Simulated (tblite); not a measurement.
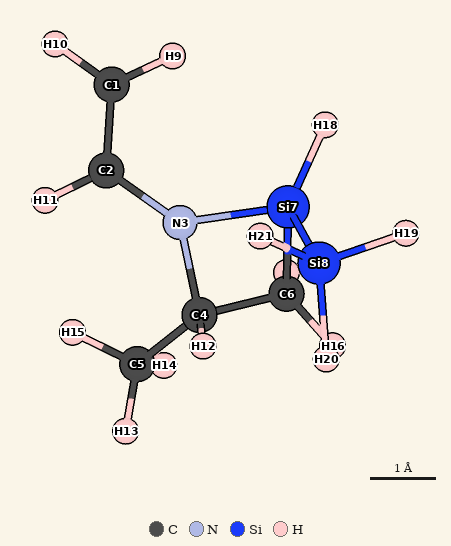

Figure 1. The input geometry (ball-and-stick view, seen at an oblique angle; atoms are numbered from 1 in the order of the input).

# C$_{5}$H$_{13}$NSi$_{2}$: geometry relaxation (part 1 of 2)

System: C$_{5}$H$_{13}$NSi$_{2}$.
Method: GFN2-xTB geometry optimisation, gas phase (tblite 0.8.0).

It belongs to a series of runs on one base structure; here: ring closed by a new C-Si bond.

Input file:
```
{"job": {"kind": "relax", "xc": "GFN2-xTB", "basis": "xTB"}, "charge": 0, "multiplicity": 1}
C     -1.131900     2.500000     1.228700
C     -1.390000     1.202400     1.007100
N     -0.441400     0.433900     0.256900
C     -0.389100    -0.951400    -0.212700
C     -1.733700    -1.646100    -0.175300
C      0.067000    -0.464800    -1.571600
Si     1.122900     0.698300    -0.570200
Si     2.870900    -0.389400     0.252300
H     -0.223200     2.949000     0.812400
H     -1.847900     3.097100     1.814700
H     -2.297300     0.731600     1.427400
H      0.379200    -1.555300     0.347200
H     -1.646100    -2.729500     0.054600
H     -2.234900    -1.507100    -1.159800
H     -2.386600    -1.218100     0.620600
H      0.701900    -1.252800    -2.024000
H     -0.684900    -0.008100    -2.200800
H      1.315200     2.033800    -1.058600
H      4.057900     0.102100    -0.451100
H      2.795400    -1.839300    -0.081700
H      3.087700    -0.169500     1.683300
```

The first line tells a small driver script what to run in tblite; the rest is the geometry in Å.

Run as:
```bash
OMP_NUM_THREADS=1 python <driver script> task.json out
```

What the program printed:
```
step      E/eV     max force
  0    -643.12174    3.392
  1    -643.53212    1.396
  2    -643.73290    1.085
  3    -643.85317    0.640
  4    -643.91105    0.687
  5    -643.95656    0.581
  6    -643.98969    0.546
  7    -644.01780    0.352
  8    -644.04078    0.375
  9    -644.06210    0.364
 10    -644.07843    0.303
 11    -644.09233    0.270
 12    -644.10442    0.278
 13    -644.11715    0.263
 14    -644.13014    0.300
 15    -644.14209    0.241
 16    -644.15316    0.219
 17    -644.16503    0.276
 18    -644.17969    0.358
 19    -644.19848    0.386
 20    -644.21937    0.429
 21    -644.23798    0.299
 22    -644.25349    0.240
 23    -644.26916    0.264
 24    -644.28834    0.343
 25    -644.31068    0.371
 26    -644.33374    0.343
 27    -644.35825    0.393
 28    -644.38343    0.401
 29    -644.40922    0.395
 30    -644.43532    0.319
 31    -644.44990    0.608
 32    -644.47440    0.285
 33    -644.49384    0.258
 34    -644.51351    0.241
 35    -644.52809    0.286
 36    -644.54471    0.340
 37    -644.55960    0.328
 38    -644.56894    0.276
 39    -644.57513    0.179
 40    -644.58146    0.319
 41    -644.58999    0.250
 42    -644.60128    0.287
 43    -644.60924    0.222
 44    -644.61486    0.198
 45    -644.62147    0.179
 46    -644.62730    0.182
 47    -644.63343    0.156
 48    -644.63883    0.168
 49    -644.64396    0.165
 50    -644.64876    0.167
 51    -644.65326    0.166
 52    -644.65759    0.148
 53    -644.66273    0.145
 54    -644.66890    0.225
 55    -644.67485    0.220
 56    -644.67923    0.120
 57    -644.68245    0.146
 58    -644.68563    0.151
 59    -644.68977    0.160
 60    -644.69430    0.136
 61    -644.69797    0.112
 62    -644.70010    0.096
 63    -644.70174    0.093
 64    -644.70378    0.099
 65    -644.70652    0.139
 66    -644.70941    0.143
 67    -644.71226    0.101
 68    -644.71499    0.131
 69    -644.71768    0.173
 70    -644.72032    0.163
 71    -644.72285    0.130
 72    -644.72540    0.156
 73    -644.72850    0.195
 74    -644.73214    0.174
 75    -644.73528    0.133
 76    -644.73747    0.100
 77    -644.73918    0.118
 78    -644.74097    0.140
 79    -644.74305    0.112
 80    -644.74513    0.107
 81    -644.74694    0.095
 82    -644.74864    0.126
 83    -644.75012    0.113
 84    -644.75146    0.091
 85    -644.75274    0.081
 86    -644.75383    0.079
 87    -644.75460    0.073
 88    -644.75558    0.068
 89    -644.75656    0.063
 90    -644.75765    0.070
 91    -644.75871    0.082
 92    -644.75956    0.078
 93    -644.76019    0.048
 94    -644.76074    0.051
 95    -644.76139    0.048
 96    -644.76196    0.060
 97    -644.76247    0.058
 98    -644.76286    0.045
 99    -644.76326    0.042
100    -644.76372    0.049
101    -644.76418    0.055
102    -644.76450    0.042
103    -644.76469    0.034
104    -644.76486    0.027
105    -644.76505    0.028
106    -644.76523    0.028
107    -644.76537    0.028
108    -644.76550    0.031
109    -644.76567    0.029
110    -644.76591    0.050
111    -644.76620    0.039
112    -644.76642    0.046
113    -644.76656    0.031
114    -644.76669    0.029
115    -644.76687    0.029
116    -644.76709    0.037
117    -644.76732    0.042
118    -644.76752    0.034
119    -644.76768    0.026
120    -644.76779    0.023
121    -644.76788    0.018
122    -644.76795    0.020
123    -644.76801    0.017
124    -644.76806    0.015
125    -644.76811    0.014
126    -644.76815    0.013
127    -644.76818    0.012
128    -644.76821    0.010
```

Trajectory as extended XYZ (Å, eV, eV/Å), 23 of the 129 frames kept, from step=0 to step=128:
```
21
Properties=species:S:1:pos:R:3:forces:R:3 step=0 energy=-643.12174
C    -1.1319    2.5000    1.2287   -0.4450  -0.2300   0.1700
C    -1.3900    1.2024    1.0071    1.7530  -0.7220  -0.4290
N    -0.4414    0.4339    0.2569   -0.4710   1.6800   2.2300
C    -0.3891   -0.9514   -0.2127   -1.9130   0.4930   0.2030
C    -1.7337   -1.6461   -0.1753   -0.9100  -0.5470   0.0730
C     0.0670   -0.4648   -1.5716    2.2590  -2.3250  -0.9970
Si    1.1229    0.6983   -0.5702   -1.8150   1.7160   0.2330
Si    2.8709   -0.3894    0.2523    1.2340  -0.7700   0.3860
H    -0.2232    2.9490    0.8124   -0.6690  -0.1070   0.4050
H    -1.8479    3.0971    1.8147    0.6750  -0.2670  -0.5700
H    -2.2973    0.7316    1.4274    0.7630   0.0830  -0.4980
H     0.3792   -1.5553    0.3472   -0.5920   0.4050  -0.4070
H    -1.6461   -2.7295    0.0546   -0.0060   0.6500  -0.3450
H    -2.2349   -1.5071   -1.1598    0.1760  -0.2220   0.7950
H    -2.3866   -1.2181    0.6206    0.4800  -0.2750  -0.6280
H     0.7019   -1.2528   -2.0240   -0.7820   0.2400  -0.7760
H    -0.6849   -0.0081   -2.2008   -0.0210  -0.4800   0.0860
H     1.3152    2.0338   -1.0586   -0.0020   0.5920  -0.2200
H     4.0579    0.1021   -0.4511    0.1230  -0.0430   0.0410
H     2.7954   -1.8393   -0.0817    0.1330   0.3040   0.2300
H     3.0877   -0.1695    1.6833    0.0280  -0.1750   0.0180
21
Properties=species:S:1:pos:R:3:forces:R:3 step=6 energy=-643.98969
C    -1.1396    2.4913    1.2380    0.0380   0.0490   0.0780
C    -1.3091    1.1880    1.0363    0.1170  -0.0570  -0.1120
N    -0.3861    0.4358    0.3667    0.1790   0.3120  -0.0260
C    -0.4682   -0.9115   -0.2171   -0.0290  -0.0470   0.0690
C    -1.7865   -1.6447   -0.1799   -0.2750  -0.0110  -0.0900
C     0.1475   -0.5380   -1.5655    0.1040  -0.0020  -0.2090
Si    1.0722    0.7990   -0.5467    0.0040  -0.0360  -0.3050
Si    2.8937   -0.3706    0.2562    0.2040   0.0110   0.0700
H    -0.2590    2.9705    0.8500    0.0470   0.1280   0.0780
H    -1.8329    3.0964    1.7888   -0.0660  -0.0630  -0.0220
H    -2.2139    0.7000    1.3752    0.0910  -0.1570   0.0360
H     0.2686   -1.5013    0.3228    0.1520  -0.4180   0.3160
H    -1.6374   -2.7094    0.0205   -0.0250   0.2210  -0.0890
H    -2.2882   -1.5355   -1.1386   -0.2080  -0.0010   0.0710
H    -2.4129   -1.2340    0.6114   -0.0570  -0.1300  -0.1140
H     0.6629   -1.3140   -2.1379   -0.0830   0.0360   0.2930
H    -0.6329   -0.1145   -2.1875   -0.0790   0.0360  -0.1860
H     1.2961    2.1374   -1.0967   -0.2020  -0.0050   0.0040
H     4.0938    0.0976   -0.4486    0.0090  -0.0280   0.0840
H     2.8178   -1.8207   -0.0478    0.0290   0.2630   0.1260
H     3.1051   -0.2049    1.7002    0.0480  -0.1010  -0.0710
21
Properties=species:S:1:pos:R:3:forces:R:3 step=12 energy=-644.10442
C    -1.1232    2.4923    1.2595    0.0310   0.0160   0.0000
C    -1.2479    1.1890    1.0308    0.0550  -0.0290   0.0250
N    -0.3240    0.4493    0.3585   -0.0090  -0.0490  -0.0810
C    -0.4740   -0.9064   -0.2013   -0.1030  -0.0840  -0.2000
C    -1.8239   -1.6120   -0.2019   -0.1350  -0.0500   0.0440
C     0.1401   -0.5638   -1.5710    0.1150  -0.0510  -0.0350
Si    1.0898    0.8046   -0.6199    0.1280  -0.1080   0.0340
Si    2.9283   -0.3181    0.2634   -0.0490   0.1040  -0.0370
H    -0.2623    3.0214    0.9007    0.1370   0.1010  -0.0070
H    -1.8595    3.0691    1.7787   -0.1270  -0.0570   0.0970
H    -2.1209    0.6480    1.3624   -0.0970  -0.0450   0.0990
H     0.2117   -1.5624    0.3659   -0.0330   0.1410  -0.0990
H    -1.6517   -2.6706   -0.0261   -0.0530  -0.0820  -0.0700
H    -2.3781   -1.5203   -1.1337    0.1460   0.2290  -0.0590
H    -2.4675   -1.2626    0.5973   -0.0210   0.1060   0.1240
H     0.6555   -1.3650   -2.0963   -0.0110  -0.0410   0.1100
H    -0.6273   -0.1531   -2.2297    0.0140  -0.1220   0.0850
H     1.2101    2.1775   -1.1204   -0.1120  -0.0920  -0.0510
H     4.1460    0.1001   -0.4268    0.1120   0.0660   0.0360
H     2.8346   -1.7581   -0.0005   -0.0100  -0.0600  -0.0410
H     3.1351   -0.2419    1.7098    0.0210   0.1060   0.0270
21
Properties=species:S:1:pos:R:3:forces:R:3 step=17 energy=-644.16503
C    -1.1014    2.4917    1.2760   -0.0220  -0.0590   0.0590
C    -1.2011    1.1850    1.0361   -0.0850   0.0010   0.0180
N    -0.3145    0.4479    0.3159   -0.0640  -0.0210   0.0280
C    -0.5035   -0.9135   -0.2202    0.1730   0.0420   0.1820
C    -1.8704   -1.5924   -0.2083    0.1870   0.1820  -0.0900
C     0.1484   -0.6072   -1.5767   -0.0810  -0.0980   0.1030
Si    1.1086    0.7731   -0.6555   -0.0780   0.0080   0.0900
Si    2.9692   -0.2773    0.2640   -0.0080  -0.0290  -0.0220
H    -0.2510    3.0721    0.9483   -0.1560  -0.1010   0.0280
H    -1.8915    3.0051    1.7951    0.1470   0.0080   0.0570
H    -2.0636    0.6269    1.3868    0.0070   0.1080   0.0220
H     0.1699   -1.5637    0.3528    0.0640  -0.0780   0.1040
H    -1.7048   -2.6646   -0.0893   -0.1800   0.1220  -0.0880
H    -2.3865   -1.4127   -1.1469   -0.1510   0.0380   0.0260
H    -2.4928   -1.2482    0.6173    0.0850  -0.0430  -0.0950
H     0.6693   -1.4373   -2.0355   -0.0080  -0.1070  -0.1520
H    -0.6195   -0.2129   -2.2403    0.1180  -0.1120  -0.1380
H     1.1084    2.1465   -1.1583    0.0220  -0.0320  -0.1050
H     4.2163    0.1307   -0.3904   -0.0150   0.0340   0.0470
H     2.8423   -1.7221    0.0115    0.0590  -0.0020  -0.0440
H     3.1592   -0.2099    1.7170   -0.0130   0.1390  -0.0290
21
Properties=species:S:1:pos:R:3:forces:R:3 step=23 energy=-644.26916
C    -1.0814    2.4607    1.3438   -0.0190   0.0010  -0.0050
C    -1.1599    1.1630    1.0557   -0.0410  -0.0260   0.0390
N    -0.3191    0.4356    0.2674    0.0220   0.0490   0.0670
C    -0.5016   -0.9429   -0.2098   -0.1220  -0.0080  -0.0290
C    -1.9097   -1.4981   -0.2595   -0.2350  -0.1200   0.0140
C     0.1842   -0.7349   -1.5628    0.1880   0.0760  -0.0840
Si    1.1085    0.7235   -0.6977   -0.0530   0.0330  -0.2000
Si    3.0226   -0.2104    0.2514    0.0890  -0.0650   0.0440
H    -0.2849    3.1082    1.0239    0.0510  -0.1030  -0.0940
H    -1.8821    2.9179    1.8970    0.1190   0.0250   0.1120
H    -2.0077    0.6251    1.4576   -0.0430  -0.1780  -0.0530
H     0.1296   -1.6013    0.4077   -0.1820  -0.0480   0.0730
H    -1.8869   -2.5841   -0.2708    0.1140  -0.0880  -0.1090
H    -2.4510   -1.1673   -1.1432    0.0540   0.1510   0.0040
H    -2.4849   -1.2165    0.6152   -0.0320   0.0980   0.1280
H     0.6828   -1.6057   -1.9814    0.1540   0.0080   0.1590
H    -0.5341   -0.3953   -2.3089   -0.0420   0.0300   0.0990
H     0.9559    2.0541   -1.2947    0.1710  -0.0260  -0.0780
H     4.3241    0.2103   -0.3021   -0.2230  -0.0130  -0.0400
H     2.9022   -1.6688    0.0020    0.1380   0.1920   0.0690
H     3.1847   -0.0562    1.7087   -0.1070   0.0110  -0.1150
21
Properties=species:S:1:pos:R:3:forces:R:3 step=29 energy=-644.40922
C    -1.0688    2.4010    1.4079    0.1180  -0.0600  -0.0040
C    -1.1496    1.1118    1.0877    0.0930  -0.0590  -0.0700
N    -0.3255    0.4231    0.2355   -0.0760  -0.0820  -0.1190
C    -0.5432   -0.9672   -0.2008   -0.0140  -0.0620  -0.1190
C    -1.9929   -1.4082   -0.3119    0.0570   0.1260  -0.0510
C     0.2374   -0.8590   -1.5260   -0.0700   0.0530   0.0930
Si    1.0861    0.6881   -0.7749    0.0230   0.0360   0.1640
Si    3.0333   -0.1225    0.2348   -0.2310   0.2930  -0.0830
H    -0.2981    3.0421    1.0243    0.1430  -0.0070  -0.0740
H    -1.7700    2.8585    2.0811   -0.0450  -0.0880  -0.0170
H    -1.9676    0.5245    1.4890    0.0810   0.0150   0.0810
H    -0.0477   -1.6601    0.4995    0.0810   0.1150  -0.0580
H    -2.0342   -2.4839   -0.5234   -0.0780   0.3740   0.0710
H    -2.4985   -0.8508   -1.1020   -0.0040  -0.1080   0.0600
H    -2.4853   -1.1867    0.6360   -0.1450  -0.3280  -0.1650
H     0.8040   -1.7426   -1.8336   -0.1420   0.2060   0.1630
H    -0.4477   -0.5795   -2.3287    0.0470  -0.1960   0.0460
H     0.9530    1.9599   -1.5088    0.0900  -0.1310   0.0410
H     4.3190    0.3107   -0.2827    0.1650   0.2230  -0.2120
H     3.0616   -1.5616    0.0292   -0.0200  -0.3380   0.0340
H     3.1256    0.1194    1.6673   -0.0740   0.0190   0.2190
21
Properties=species:S:1:pos:R:3:forces:R:3 step=35 energy=-644.52809
C    -0.9967    2.3285    1.4745    0.0420   0.0130  -0.0050
C    -1.0919    1.0548    1.1097   -0.0300  -0.0180   0.0970
N    -0.3516    0.4054    0.1654    0.0950   0.0510   0.0800
C    -0.6070   -0.9858   -0.2125    0.0260   0.1290   0.0760
C    -2.0893   -1.2831   -0.3824    0.1190  -0.0900   0.0000
C     0.2687   -0.9682   -1.4751   -0.2510  -0.1310   0.0380
Si    1.0667    0.6460   -0.8275    0.1950  -0.1620   0.1270
Si    3.0654    0.0028    0.2207   -0.0670  -0.0740   0.0660
H    -0.2698    2.9898    1.0346   -0.0040   0.0120   0.0510
H    -1.6647    2.7243    2.2210    0.1300   0.0460  -0.0930
H    -1.8514    0.4303    1.5618   -0.0030   0.0260   0.1150
H    -0.1998   -1.6728    0.5509   -0.0150   0.0900  -0.1270
H    -2.2185   -2.2840   -0.7829   -0.0170  -0.0250  -0.1570
H    -2.5552   -0.5499   -1.0446    0.0500  -0.1410   0.1370
H    -2.5686   -1.2661    0.5978   -0.1170   0.0610  -0.1940
H     0.8854   -1.8498   -1.6088    0.0100  -0.0650  -0.0260
H    -0.3609   -0.8432   -2.3511    0.0400  -0.0390  -0.0980
H     0.9366    1.8164   -1.7020    0.0120   0.0430   0.0250
H     4.3456    0.4992   -0.3148   -0.2130   0.0900   0.0140
H     3.1975   -1.4699    0.0953   -0.0380   0.1910   0.0550
H     3.0506    0.2922    1.6693    0.0360  -0.0080  -0.1820
21
Properties=species:S:1:pos:R:3:forces:R:3 step=41 energy=-644.58999
C    -0.9279    2.2865    1.5193    0.0340   0.0680   0.0170
C    -1.0400    1.0141    1.1574    0.0290   0.0490  -0.0120
N    -0.3424    0.3905    0.1587   -0.1580  -0.1050   0.0690
C    -0.6554   -0.9873   -0.2146   -0.0470  -0.1150  -0.0620
C    -2.1415   -1.2363   -0.4402   -0.1120   0.0920  -0.1180
C     0.2569   -1.0604   -1.4461    0.1450   0.0400  -0.0080
Si    1.0686    0.5773   -0.8575   -0.2430   0.0270  -0.0510
Si    3.0494    0.0823    0.2156    0.1190  -0.1670   0.1300
H    -0.2319    2.9544    1.0423    0.0240  -0.0080   0.0020
H    -1.5489    2.6869    2.2994    0.0620   0.0340   0.0000
H    -1.7686    0.3785    1.6548    0.1250   0.0570  -0.0460
H    -0.2926   -1.6648    0.5678   -0.0310  -0.1390   0.0310
H    -2.3115   -2.1463   -1.0155    0.1310   0.0460   0.0590
H    -2.5841   -0.3983   -0.9743    0.0780   0.0240  -0.1500
H    -2.6787   -1.3241    0.5020    0.0660  -0.0970   0.0370
H     0.9105   -1.9293   -1.4587   -0.0970  -0.0740  -0.0210
H    -0.2881   -1.0336   -2.3863   -0.0610   0.0350   0.0910
H     0.9605    1.7142   -1.7858   -0.0330  -0.0030   0.0480
H     4.2621    0.6799   -0.3513   -0.0690   0.0600  -0.0090
H     3.2828   -1.3771    0.1679    0.0010   0.1170  -0.0080
H     3.0117    0.4098    1.6446    0.0400   0.0600  -0.0010
21
Properties=species:S:1:pos:R:3:forces:R:3 step=47 energy=-644.63343
C    -0.8524    2.2777    1.5441    0.0450  -0.0460  -0.0670
C    -0.9994    1.0041    1.1911    0.0270  -0.0600   0.0360
N    -0.3616    0.3481    0.1719    0.0400   0.0580   0.0180
C    -0.6990   -1.0229   -0.2138    0.0070   0.0850   0.0400
C    -2.1774   -1.2062   -0.5089    0.0090  -0.0070  -0.0740
C     0.2461   -1.1272   -1.4181    0.0980   0.0490   0.0520
Si    1.0349    0.5308   -0.8544    0.0140  -0.0360  -0.0640
Si    3.0253    0.1227    0.2399   -0.0020   0.1330  -0.0700
H    -0.1737    2.9373    1.0334    0.0450  -0.0180  -0.0660
H    -1.4241    2.7029    2.3499    0.0510  -0.0780  -0.0150
H    -1.6875    0.3680    1.7346   -0.0920   0.0310   0.0370
H    -0.3879   -1.7241    0.5719   -0.0660  -0.0280   0.0360
H    -2.3110   -2.0568   -1.1688   -0.0610  -0.0930  -0.0510
H    -2.5689   -0.3143   -0.9952    0.0040  -0.0430  -0.0090
H    -2.7380   -1.3906    0.4037   -0.0630   0.0570   0.0010
H     0.8784   -2.0123   -1.3795   -0.0140   0.0360  -0.0520
H    -0.2727   -1.1299   -2.3726   -0.0720   0.0520   0.0620
H     0.9643    1.6586   -1.8026   -0.1050  -0.0630   0.0560
H     4.1340    0.8410   -0.3904    0.0530  -0.0180  -0.0110
H     3.3498   -1.3056    0.2197    0.0700  -0.0570  -0.0080
H     3.0118    0.5155    1.6438    0.0090   0.0440   0.1490
21
Properties=species:S:1:pos:R:3:forces:R:3 step=52 energy=-644.65759
C    -0.8040    2.2689    1.5352    0.0010  -0.0050   0.0450
C    -0.9758    0.9920    1.2087   -0.0130   0.0070  -0.0160
N    -0.3606    0.3270    0.1849    0.0060  -0.1070   0.0320
C    -0.7133   -1.0350   -0.2056   -0.0540  -0.1160  -0.0100
C    -2.1856   -1.2072   -0.5534   -0.0350   0.0100   0.0180
C     0.2471   -1.1454   -1.3966   -0.1260  -0.0520  -0.0240
Si    1.0339    0.5085   -0.8494    0.0090   0.0250   0.1460
Si    3.0304    0.1606    0.2630    0.0390   0.0140  -0.0010
H    -0.1331    2.9255    1.0084    0.0220  -0.0890  -0.0340
H    -1.3551    2.6863    2.3575    0.0430   0.0580   0.0060
H    -1.6776    0.3889    1.7759    0.0120  -0.0260  -0.0460
H    -0.4577   -1.7597    0.5806    0.0700   0.0790   0.0400
H    -2.3183   -2.0568   -1.2258    0.0110   0.1050   0.1000
H    -2.5523   -0.3025   -1.0341   -0.0210  -0.0570  -0.0670
H    -2.7696   -1.3855    0.3484   -0.0590   0.0350  -0.0710
H     0.8544   -2.0459   -1.3797    0.0500   0.0230  -0.0120
H    -0.3024   -1.1294   -2.3329    0.0420   0.0350  -0.0770
H     0.8981    1.6329   -1.7893   -0.0420  -0.0220  -0.0080
H     4.1105    0.8956   -0.4032    0.0290  -0.0250   0.0380
H     3.3927   -1.2704    0.2318    0.0170   0.1370   0.0340
H     3.0293    0.5687    1.6755   -0.0010  -0.0300  -0.0920
21
Properties=species:S:1:pos:R:3:forces:R:3 step=58 energy=-644.68563
C    -0.7126    2.2315    1.5459   -0.0210  -0.0100   0.0250
C    -0.9491    0.9578    1.2485   -0.0300  -0.0100   0.0420
N    -0.3713    0.2646    0.2245   -0.0380   0.0560  -0.0400
C    -0.7674   -1.0763   -0.1945    0.0280   0.0270  -0.0190
C    -2.2287   -1.1859   -0.6179    0.0470   0.0330  -0.0200
C     0.2222   -1.1971   -1.3647   -0.0010   0.0360   0.0280
Si    1.0133    0.4572   -0.8112   -0.0320   0.0310  -0.0480
Si    3.0369    0.2468    0.2770   -0.0390  -0.0510   0.0780
H    -0.0499    2.8390    0.9535    0.0460  -0.0450   0.0400
H    -1.1922    2.6921    2.3907    0.0260   0.0340  -0.0610
H    -1.6498    0.3831    1.8418   -0.0380  -0.0560   0.0210
H    -0.5483   -1.7890    0.6126   -0.0690  -0.0910  -0.0990
H    -2.3444   -1.9936   -1.3369    0.0000  -0.0630   0.0450
H    -2.5426   -0.2590   -1.0958    0.0270  -0.0120   0.0320
H    -2.8805   -1.3875    0.2279   -0.0200   0.0740   0.0400
H     0.8457   -2.0864   -1.3374   -0.0620  -0.0290   0.0080
H    -0.2986   -1.1681   -2.3188    0.0700  -0.0360   0.0050
H     0.8282    1.5472   -1.7887    0.0040  -0.0060   0.0140
H     4.0549    1.0217   -0.4282    0.0910   0.0490   0.0040
H     3.4963   -1.1517    0.2875    0.0120   0.0510  -0.0060
H     3.0291    0.6707    1.6839    0.0000   0.0180  -0.0880
```

Run time: the GFN2-xTB geometry optimisation behind this (21 atoms in its input) needed 2 s of wall time on one thread of Arm Neoverse N1, with a peak memory of 0.18 GiB. The host was shared, so the time is rough.
